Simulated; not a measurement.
# AlGaAs2: further runs on a relaxed guess

The task, for AlGaAs2: fit an equation of state.

Computed with an electronic-structure code (DFT PBE, scalar-relativistic, plane waves, PAW, unless a step's input says otherwise).

1 further run of the same task is left out (it didn't finish).

## Step 1: Starting point

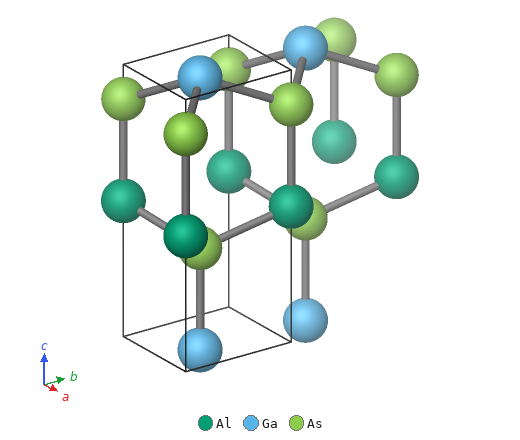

The starting structure, seen slightly off an axis (aluminium teal, gallium blue, arsenic green). 1×2×1 cells are drawn. Atoms on the faces are drawn again on the opposite ones.

Coordinates:

```
CELL_PARAMETERS angstrom
4.04568 0.00000 0.00000
-2.02284 3.50366 0.00000
0.00000 0.00000 6.65959
ATOMIC_POSITIONS crystal
Al 0.00000 0.00000 0.49881
Ga 0.66667 0.33333 0.00077
As 0.66667 0.33333 0.37536
As 0.00000 0.00000 0.87306
```

It is the end of an earlier relaxation with the same method, from a generated guess; it needn't be the stable form of this composition. At a tolerance of 0.02 Å it has space group P3m1 (No. 156); it has 23.60 Å³/atom, an uncorrected energy of -0.41 eV/atom over the elements and, on its mesh, gap 0.60 eV.

## Step 2: Point at V/V0 = 0.97

File input.yaml:

```yaml
crystal:
  lattice:
    - [4.0048076899, 2.86e-08, 0.0]
    - [-2.0024038697, 3.4682651825, 0.0]
    - [0.0, 0.0, 6.5923128551]
  atoms:
    - { symbol: Al, position: [0.0, 0.0, 0.498812] }
    - { symbol: Ga, position: [0.6666666667, 0.3333333333, 0.000771] }
    - { symbol: As, position: [0.6666666667, 0.3333333333, 0.375359] }
    - { symbol: As, position: [0.0, 0.0, 0.873058] }
basis:
  ecutwfc: 420
kpoints:
  mp_grid: { grid: [12, 12, 4] }
hamiltonian:
  xc: pbe
scf:
  occupations: { method: gaussian, width: 0.02 }
output:
  forces: true
  stress: true
  eigenvalues: true
relax:
  adjacent_minimum: "off"
  f_tol: 0.01
  max_steps: 30
  cell: { stress_tol: 0.1, fix: [volume] }
```

On the command line:

```sh
dft run input.yaml --threads 1 --pin off --max-ram 3072MiB --backend cpu --events-out ev --progress --plain --runs-dir out
```

Log, shortened:

```text
Warning: RAYON_NUM_THREADS=1 ignored (pool sized by the plan → 1); use --threads N
[...]
Pseudopotentials: kind: paw
Pseudopotential: Al, paw, valence charge 3, recommended cutoff 420 eV (normal), Al.paw
Pseudopotential: Ga, paw, valence charge 13, recommended cutoff 420 eV (normal), Ga.paw
Pseudopotential: As, paw, valence charge 15, recommended cutoff 420 eV (normal), As.paw
Functional definition: PBE
[...]
Crystal: 4 atoms, lattice volume = 91.565 Å³
Basis set: ecut = 420 eV, 1787 PW (Γ), exchange–correlation on 54×54×90 points (8 copies of the dense FFT grid, shifted against one another)
Bands: 28, of which v1, the nominal top of the filled ones, is band 23 counted from 1 (22 counted from 0)
Symmetry: 6 space group operations
[...]
--- Relaxed structure (2 steps of the walk, 2 accepted, 1 SCFs on fresh bases) ---
  F+E_penalty+E_count = -14034.41409161 eV   max|allowed force component| = 8.120e-4 eV/Å   (the final SCF, on the basis selected at the relaxed cell)
  cell:  # Å, volume = 91.5655 Å³
    - [4.004407345508065, 2.8586561275653445e-8, -1.2832073049772179e-20]
    - [-2.0022036975107214, 3.467918474017714, 1.057783874894787e-28]
    - [-2.1122871889045095e-20, -1.2195295771194887e-20, 6.593631066494812]
  atoms:
    - { symbol: Al, position: [-2.775907743095255e-17, -1.7509076401672738e-21, 0.4988617827349275] }
    - { symbol: Ga, position: [0.6666666666666667, 0.33333333333333326, 0.0008466481348724019] }
    - { symbol: As, position: [0.6666666666666667, 0.33333333333333326, 0.3752219732608435] }
    - { symbol: As, position: [-2.7756391291848045e-17, -4.0783810452036477e-22, 0.8730695958693564] }
```

Wall time 34 s (1 thread of Intel Xeon Platinum 8488C (Sapphire Rapids), shared host); peak memory 0.47 GiB.

The steps of the relaxation:

| step | E - E(step 1) (eV/cell) | largest force component (eV/Å) | pressure (GPa) | volume (Å³) |
| --- | --- | --- | --- | --- |
| 1 | 0.0000 | 0.0108 | 2.09 | 91.57 |
| 2 | 0.0000 | 0.0008 | 2.09 | 91.57 |
| 3 | 0.0000 | 0.0008 | 2.09 | 91.57 |

Step 1 is the start. Step 3 repeats the geometry before it on a plane-wave basis chosen anew for that cell, so its energy need not be comparable with the rows above.

|  | before | after | change |
| --- | --- | --- | --- |
| a (Å) | 4.005 | 4.004 | 0.0 % |
| b (Å) | 4.005 | 4.004 | 0.0 % |
| c (Å) | 6.592 | 6.594 | 0.0 % |
| volume (Å³/atom) | 22.89 | 22.89 | 0.0 % |
| shortest distance (Å) | 2.451 | 2.451 | 0.0 % |
| space group (0.01 Å) | P3m1 | P3m1 | same |

Forces and stress were held to the start's 6 operations: a distortion of lower symmetry was not tested.

## Step 3: Changing settings: xc revpbe

File input.yaml:

```yaml
crystal:
  lattice:
    - [4.0044073455, 2.86e-08, 0.0]
    - [-2.0022036975, 3.467918474, 0.0]
    - [0.0, 0.0, 6.5936310665]
  atoms:
    - { symbol: Al, position: [0.0, 0.0, 0.4988617827] }
    - { symbol: Ga, position: [0.6666666667, 0.3333333333, 0.0008466481] }
    - { symbol: As, position: [0.6666666667, 0.3333333333, 0.3752219733] }
    - { symbol: As, position: [0.0, 0.0, 0.8730695959] }
basis:
  ecutwfc: 420
kpoints:
  mp_grid: { grid: [12, 12, 4] }
hamiltonian:
  xc: revpbe
scf:
  occupations: { method: gaussian, width: 0.02 }
output:
  forces: true
  eigenvalues: true
  stress: true
```

On the command line:

```sh
dft run input.yaml --threads 1 --pin off --max-ram 3072MiB --backend cpu --events-out ev --progress --plain --runs-dir out
```

Log, shortened:

```text
Warning: RAYON_NUM_THREADS=1 ignored (pool sized by the plan → 1); use --threads N
[...]
Pseudopotentials: kind: paw
Pseudopotential: Al, paw, valence charge 3, recommended cutoff 420 eV (normal), Al.paw
Pseudopotential: Ga, paw, valence charge 13, recommended cutoff 420 eV (normal), Ga.paw
Pseudopotential: As, paw, valence charge 15, recommended cutoff 420 eV (normal), As.paw
Functional definition: revPBE
[...]
Crystal: 4 atoms, lattice volume = 91.565 Å³
[...]
  atom   1  Al    -0.00000000    -0.00000000     0.00524505
  atom   2  Ga     0.00000000     0.00000000    -0.00154297
  atom   3  As     0.00000000    -0.00000000     0.01329139
  atom   4  As    -0.00000000     0.00000000    -0.01703981
[...]
--- Stress (GPa, compression-positive) ---
        3.390764      -0.000000       0.000000
       -0.000000       3.390764       0.000000
        0.000000       0.000000       3.348693
  P = ⅓ Tr σ = 3.3767 GPa (33.767 kbar)
--- Band table (eV; the first three rows and the last of 69) ---
[... band rows left out ...]
[...]
```

It took 12 s on 1 thread of Intel Xeon Platinum 8488C (Sapphire Rapids), shared host; peak memory 0.48 GiB.

| run | ending | energy change | pressure (GPa) | gap (eV) | force (eV/Å) | cycles | time |
| --- | --- | --- | --- | --- | --- | --- | --- |
| step 2 | converged | - | 2.1 | 0.76 | 0.00 | - | 34 s |
| variant | converged | not comparable | 3.4 | 0.83 | 0.02 | 7 | 12 s |

Total energies don't compare across a change of functional; the pressure goes from 2.1 to 3.4 GPa and the gap on the mesh goes from 0.76 to 0.83 eV. At this fixed cell a higher pressure means that this functional prefers a larger volume than the reference.

## Step 4: Volume × 1.03

input.yaml, as its differences from that of step 2:

```diff
@@ -2,5 +2,5 @@
   lattice:
-    - [4.0048076899, 2.86e-08, 0.0]
-    - [-2.0024038697, 3.4682651825, 0.0]
-    - [0.0, 0.0, 6.5923128551]
+    - [4.0857346994, 2.92e-08, 0.0]
+    - [-2.0428673749, 3.5383500282, 0.0]
+    - [0.0, 0.0, 6.7255267835]
   atoms:
```

On the command line:

```sh
dft run input.yaml --threads 1 --pin off --max-ram 3072MiB --backend cpu --events-out ev --progress --plain --runs-dir out
```

Log, shortened:

```text
[...]
relax step   3: F+E_penalty+E_count = -14034.41619053 eV  Δ(F+E_penalty+E_count) = +1.717e-6 eV  max|allowed force component| = 3.065e-3 eV/Å  Δτ_max = 0.0000 Å  P = -1.760 GPa  Ω = 97.229 Å³  fix = [volume]  reactions: volume -1.760 GPa  stress off target by 3.13e-2 GPa on what of the [...]
SCF converged after 5 iterations
Free energy (F): -14034.416191 eV
[...]
E sigma→0 (E₀):  -14034.416191 eV
[...]
    - [-2.0436369235599643, 3.539682925509197, -4.939931601884729e-35]
    - [0.0, -9.389586115587899e-35, 6.7204626301615855]
  atoms:
    - { symbol: Al, position: [-2.7755575615628914e-17, 1.632904578019219e-34, 0.49862702816950816] }
    - { symbol: Ga, position: [0.6666666666666666, 0.3333333333333333, 0.0005825847184887893] }
    - { symbol: As, position: [0.6666666666666666, 0.3333333333333333, 0.3756655678410499] }
    - { symbol: As, position: [-2.7755575615628914e-17, 1.8143397470034891e-35, 0.8731248192709531] }
```

Run time: 42 s. Hardware: 1 thread of Intel Xeon Platinum 8488C (Sapphire Rapids), shared host; peak memory 0.52 GiB.

## Step 5: The cell scaled to 0.94 of its volume

File input.yaml:

```yaml
crystal:
  lattice:
    - [3.9626917354, 2.83e-08, 0.0]
    - [-1.9813458922, 3.4317916961, 0.0]
    - [0.0, 0.0, 6.5249424144]
  atoms:
    - { symbol: Al, position: [0.0, 0.0, 0.4988617827] }
    - { symbol: Ga, position: [0.6666666667, 0.3333333333, 0.0008466481] }
    - { symbol: As, position: [0.6666666667, 0.3333333333, 0.3752219733] }
    - { symbol: As, position: [0.0, 0.0, 0.8730695959] }
basis:
  ecutwfc: 420
kpoints:
  mp_grid: { grid: [12, 12, 4] }
hamiltonian:
  xc: pbe
scf:
  occupations: { method: gaussian, width: 0.02 }
output:
  forces: true
  stress: true
  eigenvalues: true
relax:
  adjacent_minimum: "off"
  f_tol: 0.01
  max_steps: 30
  cell: { stress_tol: 0.1, fix: [volume] }
```

On the command line:

```sh
dft run input.yaml --threads 1 --pin off --max-ram 3072MiB --backend cpu --events-out ev --progress --plain --runs-dir out
```

Log:

```text
Warning: RAYON_NUM_THREADS=1 ignored (pool sized by the plan → 1); use --threads N
Engine: dft, x86_64-unknown-linux-gnu
Pseudopotentials: kind: paw
Pseudopotential: Al, paw, valence charge 3, recommended cutoff 420 eV (normal), Al.paw
Pseudopotential: Ga, paw, valence charge 13, recommended cutoff 420 eV (normal), Ga.paw
Pseudopotential: As, paw, valence charge 15, recommended cutoff 420 eV (normal), As.paw
Functional definition: PBE
  parameter kappa = 0.804
  parameter beta = 0.06672455060314922
  exchange = pbe_x(kappa = kappa, mu = beta*pi^2/3)
  correlation = pbe_c(beta = beta)
Crystal: 4 atoms, lattice volume = 88.734 Å³
Basis set: ecut = 420 eV, 1761 PW (Γ), exchange–correlation on 54×54×90 points (8 copies of the dense FFT grid, shifted against one another)
Bands: 28, of which v1, the nominal top of the filled ones, is band 23 counted from 1 (22 counted from 0)
Symmetry: 6 space group operations
Space group: P3m1 (ITA 156), of the structure as read, at distance tolerance 4.5e-5 Å
k-points: 69 of 576 (time reversal used)
Non-local potential: Al, projectors of the file, l = 0: 2, l = 1: 2, l = 2: 1
Non-local potential: Ga, projectors of the file, l = 0: 2, l = 1: 2, l = 2: 3, l = 3: 1
Non-local potential: As, projectors of the file, l = 0: 2, l = 1: 2, l = 2: 3, l = 3: 1
PAW form: soft (Blöchl's): semilocal exchange-correlation on the pseudo side does not see the compensation charge
PAW one-centre angular grid: Al, 110 points (default); XC on 64 Gauss nodes
PAW one-centre angular grid: Ga, 590 points (default); XC on 64 Gauss nodes
PAW one-centre angular grid: As, 590 points (default); XC on 64 Gauss nodes
Initial density: superposition of atomic densities (neutral atoms: chi_scale 0, normalization atom), corrected by the library's trained network
Initial wavefunctions: pseudopotential atomic-orbital guess
Functional: x = pbe(κ = 0.804, μ = 0.2195149727645171), c = pbe(β = 0.06672455060314922)
SCF iter   1: F=—  HF=-14034.357725 eV  |F-HF|=—  |Δ(HF+E_count)|=         —  Δρ=1.41e-3  dr2=3.64e-3  ethr=1.77e-3  ⟨swp⟩=6.5  Hψ=8589  notcnv=0
preconditioner: auto → Resta (q_TF=auto, 2.445 Å⁻¹)  ε∞=3.5  [insulator: Δε(μ)=0.895 eV  Ē_g=12.644 eV  σ=0.020 eV  W_gap=1.00  n_scr=22 (ndim 8)  ℏωp=20.1 eV  f_vac=0.042  D(μ)=0.00/eV (n_scr^D=0)  ε∞_Penn≈3.5]
SCF iter   2: F=—  HF=-14034.355949 eV  |F-HF|=—  |Δ(HF+E_count)|=   1.78e-3  Δρ=7.62e-4  dr2=7.64e-4  ethr=7.91e-6  ⟨swp⟩=2.0  Hψ=3657  notcnv=0  defer=68
SCF iter   3: F=—  HF=-14034.355913 eV  |F-HF|=—  |Δ(HF+E_count)|=   3.63e-5  Δρ=3.86e-4  dr2=1.60e-4  ethr=1.66e-6  ⟨swp⟩=2.0  Hψ=2804  notcnv=0  defer=68
SCF iter   4: F=—  HF=-14034.355884 eV  |F-HF|=—  |Δ(HF+E_count)|=   2.85e-5  Δρ=1.51e-4  dr2=2.46e-5  ethr=3.48e-7  ⟨swp⟩=2.0  Hψ=2760  notcnv=0  defer=68
SCF iter   5: F=—  HF=-14034.355905 eV  |F-HF|=—  |Δ(HF+E_count)|=   2.04e-5  Δρ=4.45e-5  dr2=1.88e-6  ethr=5.35e-8  ⟨swp⟩=2.0  Hψ=3450  notcnv=0  defer=68
SCF iter   6: F=—  HF=-14034.355905 eV  |F-HF|=—  |Δ(HF+E_count)|=   4.67e-7  Δρ=1.55e-5  dr2=2.73e-7  ethr=4.09e-9  ⟨swp⟩=2.0  Hψ=3450  notcnv=0  defer=68
SCF iter   7: F=-14034.355905 eV  HF=-14034.355905 eV  |F-HF|=5.32e-8  |Δ(HF+E_count)|=   2.70e-7  Δρ=5.34e-6  dr2=2.15e-8  ethr=2.17e-10  ⟨swp⟩=8.0  Hψ=8874  notcnv=0
SCF 1 converged in 7 iterations: F = -14034.355905 eV  dr2 = 2.15e-8
relax step   1: F+E_penalty+E_count = -14034.35590498 eV  Δ(F+E_penalty+E_count) = +0.000e0 eV  max|allowed force component| = 1.414e-2 eV/Å  Δτ_max = 0.0000 Å  P = +4.558 GPa  Ω = 88.734 Å³  fix = [volume]  reactions: volume +4.558 GPa  (7 SCF iters, dr2 threshold 1.00e-7 eV, accepted)
Initial density: handed on by an earlier stage of this run
Initial wavefunctions: those handed on with the density
iter 1 solved again at ethr=8.31e-9 eV; its pass at ethr=3.10e-3 eV (dr2=3.82e-6 eV) is discarded
SCF iter   1: F=—  HF=-14034.355916 eV  |F-HF|=—  |Δ(HF+E_count)|=         —  Δρ=8.62e-5  dr2=4.50e-6  ethr=8.31e-9  ⟨swp⟩=2.1  Hψ=9535  notcnv=0
preconditioner: auto → Resta (q_TF=auto, 2.445 Å⁻¹)  ε∞=3.5  [insulator: Δε(μ)=0.914 eV  Ē_g=12.632 eV  σ=0.020 eV  W_gap=1.00  n_scr=22 (ndim 8)  ℏωp=20.1 eV  f_vac=0.040  D(μ)=0.00/eV (n_scr^D=0)  ε∞_Penn≈3.5]
SCF iter   2: F=—  HF=-14034.355919 eV  |F-HF|=—  |Δ(HF+E_count)|=   2.73e-6  Δρ=4.42e-5  dr2=1.19e-6  ethr=8.31e-9  ⟨swp⟩=2.0  Hψ=2258  notcnv=0
SCF iter   3: F=—  HF=-14034.355919 eV  |F-HF|=—  |Δ(HF+E_count)|=   1.83e-7  Δρ=6.62e-6  dr2=6.14e-8  ethr=2.58e-9  ⟨swp⟩=2.0  Hψ=2393  notcnv=0
SCF iter   4: F=-14034.355919 eV  HF=-14034.355919 eV  |F-HF|=1.05e-8  |Δ(HF+E_count)|=  9.06e-10  Δρ=2.72e-6  dr2=6.10e-9  ethr=2.72e-11  ⟨swp⟩=4.5  Hψ=7036  notcnv=0
SCF 2 converged in 4 iterations: F = -14034.355919 eV  dr2 = 6.10e-9
relax step   2: F+E_penalty+E_count = -14034.35591892 eV  Δ(F+E_penalty+E_count) = -1.394e-5 eV  max|allowed force component| = 1.417e-3 eV/Å  Δτ_max = 0.0012 Å  P = +4.556 GPa  Ω = 88.734 Å³  energy of the carried Pulay correction = +6.110e-17 eV  fix = [volume]  reactions: volume +4.556 GPa  (4 SCF iters, dr2 threshold 1.25e-8 eV, accepted)
Initial wavefunctions: pseudopotential atomic-orbital guess (no wavefunctions were taken with the density)
iter 1 solved again at ethr=1.77e-7 eV; its pass at ethr=3.10e-3 eV (dr2=8.16e-5 eV) is discarded
SCF iter   1: F=—  HF=-14034.355915 eV  |F-HF|=—  |Δ(HF+E_count)|=         —  Δρ=4.03e-6  dr2=1.02e-8  ethr=1.77e-7  ⟨swp⟩=2.5  Hψ=12729  notcnv=0
eigensolver tolerance schedule: the retry pair's looser diagonalisation over-reported the residual by 8035.34 of it (diagonalisation noise at 0.85 of the residual, at the tolerance the schedule requests for it); recorded, not acted on — ethr = c·dr2/N_el stays at c = 1.0e-1
SCF iter   2: F=—  HF=-14034.355919 eV  |F-HF|=—  |Δ(HF+E_count)|=   4.69e-6  Δρ=1.83e-6  dr2=2.94e-9  ethr=2.21e-11  ⟨swp⟩=3.1  Hψ=4065  notcnv=0
SCF iter   3: F=—  HF=-14034.355919 eV  |F-HF|=—  |Δ(HF+E_count)|=  2.47e-10  Δρ=1.07e-6  dr2=1.18e-9  ethr=6.38e-12  ⟨swp⟩=2.0  Hψ=2285  notcnv=0
SCF iter   4: F=—  HF=-14034.355919 eV  |F-HF|=—  |Δ(HF+E_count)|=  7.48e-10  Δρ=4.20e-7  dr2=3.07e-10  ethr=2.58e-12  ⟨swp⟩=2.0  Hψ=2484  notcnv=0
SCF iter   5: F=-14034.355919 eV  HF=-14034.355919 eV  |F-HF|=2.00e-11  |Δ(HF+E_count)|=  3.82e-11  Δρ=2.64e-7  dr2=6.71e-11  ethr=1.00e-12  ⟨swp⟩=4.0  Hψ=6629  notcnv=0
SCF 3 converged in 5 iterations: F = -14034.355919 eV  dr2 = 6.71e-11
relax step   3: F+E_penalty+E_count = -14034.35591927 eV  Δ(F+E_penalty+E_count) = -3.475e-7 eV  max|allowed force component| = 1.418e-3 eV/Å  Δτ_max = 0.0000 Å  P = +4.556 GPa  Ω = 88.734 Å³  fix = [volume]  reactions: volume +4.556 GPa  stress off target by 2.20e-2 GPa on what of the cell is left free  SCF on the basis re-selected at this cell (its energy is not comparable with the rows above)  (5 SCF iters)
basis re-selected at this cell: Δ(F+E_penalty+E_count) = -3.475e-7 eV, ΔP = +0.000 GPa vs the last step (what re-selecting the basis moved, of the pressure what is left beyond the Pulay correction that the steps carried, after the strain that the cell walked since its last selection, with what the two solves' SCF thresholds leave and, on support functions, any second-order correction that the steps lacked; it is no measure of the basis error at this ecutwfc). This SCF's stress stands 2.20e-2 GPa from its target on what of the cell is left free (relax.cell.stress_tol is 1.00e-1 GPa) and its largest allowed force component is 1.42e-3 eV/Å (relax.f_tol is 1.00e-2 eV/Å): within both
SCF converged after 5 iterations
Free energy (F): -14034.355919 eV
Harris-Foulkes:  -14034.355919 eV  (|F-HF|=2.00e-11)
Internal energy: -14034.355919 eV  (E = F + TS)
E sigma→0 (E₀):  -14034.355919 eV
Fermi energy:    8.095585 eV
--- Per-component energies (eV) ---
  E_band       = -575.366077
  E_kinetic    = 347.482767
  E_local      = -6346.537199  (includes V_loc(G=0)·N_el)
  E_nonlocal   = -905.497791
  E_hartree    = 3263.991726
  E_xc         = -268.132357
  E_vxc        = -246.691657  (∫ρ·V_xc dr)
  E_paw        = -6127.485089  (= ΣΔE_a)
  E_vpaw       = 47.894482  (= ΣTr[D̂ρ^β])
  E_aug_tail   = -0.000101  (compensation charges beyond the density's cutoff)
  E_ewald      = -3998.177876
  E_smearing   = -0.000000  (= −TS)
  E_closure    = -0.000000  (closes the sum)
  Σ components = -14034.355919   (vs F -14034.355919, Δ=0.00e0)
--- Forces (eV/Å), atoms counted from 1 ---
  atom   1  Al     0.00000000     0.00000000     0.00098505
  atom   2  Ga     0.00000000    -0.00000000     0.00097942
  atom   3  As     0.00000000    -0.00000000    -0.00141882
  atom   4  As    -0.00000000     0.00000000    -0.00054749
  max |Σ_I F_I| component: 1.85e-6 eV/Å
--- Stress (GPa, compression-positive) ---
        4.567452      -0.000000       0.000000
       -0.000000       4.567452      -0.000000
        0.000000      -0.000000       4.534394
  P = ⅓ Tr σ = 4.5564 GPa (45.564 kbar)
--- Band table (eV; the first three rows and the last of 69) ---
  k-point 0: bands = ["-27.3273", "-27.3273", "-27.3081", "-27.3050", "-27.3050", "-27.1750", "-27.1613", "-27.1613", "-27.1403", "-27.1403", "-7.1233", "-7.0702", "-7.0702", "-7.0006", "-7.0006", "-4.9270", "-3.2692", "1.2971", "6.4641", "6.4641", "7.4219", "7.6383", "7.6383", "8.5525", "9.5309", "11.3803", "11.3803", "11.7933"]
  k-point 1: bands = ["-27.3273", "-27.3273", "-27.3081", "-27.3050", "-27.3050", "-27.1750", "-27.1613", "-27.1613", "-27.1403", "-27.1403", "-7.1238", "-7.0702", "-7.0702", "-7.0006", "-7.0006", "-4.7634", "-3.6127", "1.9929", "5.7934", "6.5922", "6.5922", "7.4382", "7.4382", "9.0140", "10.2957", "11.5596", "11.5596", "11.8968"]
  k-point 2: bands = ["-27.3273", "-27.3273", "-27.3081", "-27.3050", "-27.3050", "-27.1750", "-27.1613", "-27.1613", "-27.1403", "-27.1403", "-7.1242", "-7.0703", "-7.0703", "-7.0006", "-7.0006", "-4.4221", "-4.1090", "3.3715", "3.9990", "6.8340", "6.8340", "7.1281", "7.1281", "9.3747", "10.0555", "11.9521", "11.9521", "12.2072"]
  k-point 68: bands = ["-27.3266", "-27.3264", "-27.3072", "-27.3053", "-27.3052", "-27.1740", "-27.1617", "-27.1615", "-27.1395", "-27.1393", "-7.1537", "-7.0706", "-7.0490", "-7.0063", "-7.0031", "-2.8250", "-2.6478", "1.0099", "1.9435", "3.8335", "3.9009", "6.0291", "6.0561", "9.6855", "10.3641", "11.9586", "12.6096", "14.1430"]
--- Relaxed structure (2 steps of the walk, 2 accepted, 1 SCFs on fresh bases) ---
  F+E_penalty+E_count = -14034.35591927 eV   max|allowed force component| = 1.418e-3 eV/Å   (the final SCF, on the basis selected at the relaxed cell)
  cell:  # Å, volume = 88.7336 Å³
    - [3.9618108309792226, 2.828879174127078e-8, 1.2517905924883332e-33]
    - [-1.9809054399884236, 3.4310288104719477, -2.8238717623204454e-20]
    - [3.833749492117789e-28, -5.36909060646948e-20, 6.527844365037812]
  atoms:
    - { symbol: Al, position: [-2.775948325361918e-17, -7.81527598054368e-21, 0.49897285341716463] }
    - { symbol: Ga, position: [0.6666666666666665, 0.33333333333333326, 0.0009739350067994796] }
    - { symbol: As, position: [0.6666666666666665, 0.33333333333333326, 0.3750443843413828] }
    - { symbol: As, position: [-2.7753437680884374e-17, 4.275869489084652e-21, 0.8730088272346531] }
```

Run time: 35 s. Hardware: 1 thread of Intel Xeon Platinum 8488C (Sapphire Rapids), shared host; peak memory 0.5 GiB.

Relaxation path:

| step | E - E(step 1) (eV/cell) | largest force component (eV/Å) | pressure (GPa) | volume (Å³) |
| --- | --- | --- | --- | --- |
| 1 | 0.0000 | 0.0141 | 4.56 | 88.73 |
| 2 | 0.0000 | 0.0014 | 4.56 | 88.73 |
| 3 | 0.0000 | 0.0014 | 4.56 | 88.73 |

Step 1 is the start. Step 3 repeats the geometry before it on a plane-wave basis chosen anew for that cell, so its energy need not be comparable with the rows above.

|  | before | after | change |
| --- | --- | --- | --- |
| a (Å) | 3.963 | 3.962 | 0.0 % |
| b (Å) | 3.963 | 3.962 | 0.0 % |
| c (Å) | 6.525 | 6.528 | 0.0 % |
| volume (Å³/atom) | 22.18 | 22.18 | 0.0 % |
| shortest distance (Å) | 2.426 | 2.426 | 0.0 % |
| space group (0.01 Å) | P3m1 | P3m1 | same |

The run keeps the 6 symmetry operations of the start, so it could not have lowered the symmetry.

(Part 1 of 4 ends here.)
